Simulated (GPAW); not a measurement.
# Where the electrons go in ZnGeP₂

ZnGeP₂ in the tetragonal space group I4̄2d, with a = 5.510 Å and c = 10.853 Å. Plotted is the density by PBE in GPAW (a 450 eV cutoff and 4 × 4 × 4 k-points) minus the superposed densities of free spherical atoms, in a plane that holds the shortest Ge–P distance. The geometry is the one relaxed with PBE. Orange marks more electrons than in the free atoms, purple fewer; grey discs hide the 0.65 Å about each nucleus in or near the plane.

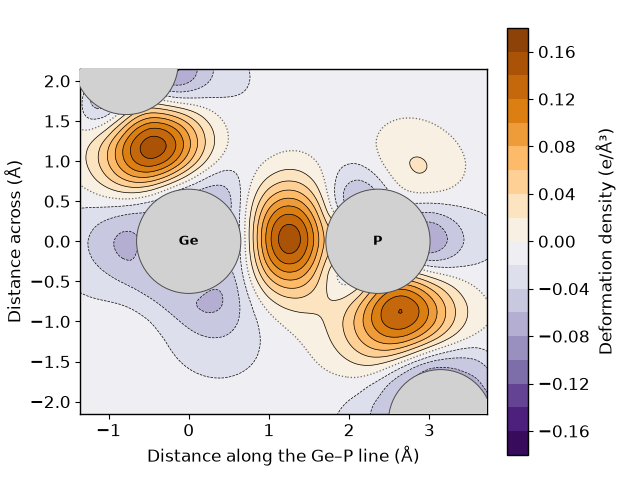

## Exercises

1. Does electron density gather or thin out halfway between Ge and P?
2. How far apart are Ge and P?
3. What would the map show for atoms that didn't interact?

## Answers

1. It gathers: the map stands at 0.159 e/Å³ there.
2. 2.36 Å, read along the horizontal axis.
3. Zero everywhere, since the free atoms' density is taken off.

Such a ridge between two nuclei is what a covalent bond looks like: electrons are shared there. Summed over the region nearest to each atom, the charges are P −0.17 e, Ge +0.15 e and Zn +0.19 e (positive: electrons lost). Charges counted in this way are much smaller than oxidation numbers. The run says nothing on whether this crystal structure is the stable one.

Values given without a source come from calculations.

Cost of the run (GPAW, SCF and density, PBE, ZnGeP2, 8 atoms, k-mesh 4×4×4, cutoff 450 eV): 22 s of wall time on 4 MPI ranks of AMD EPYC 7B13 (Zen 3), shared host.
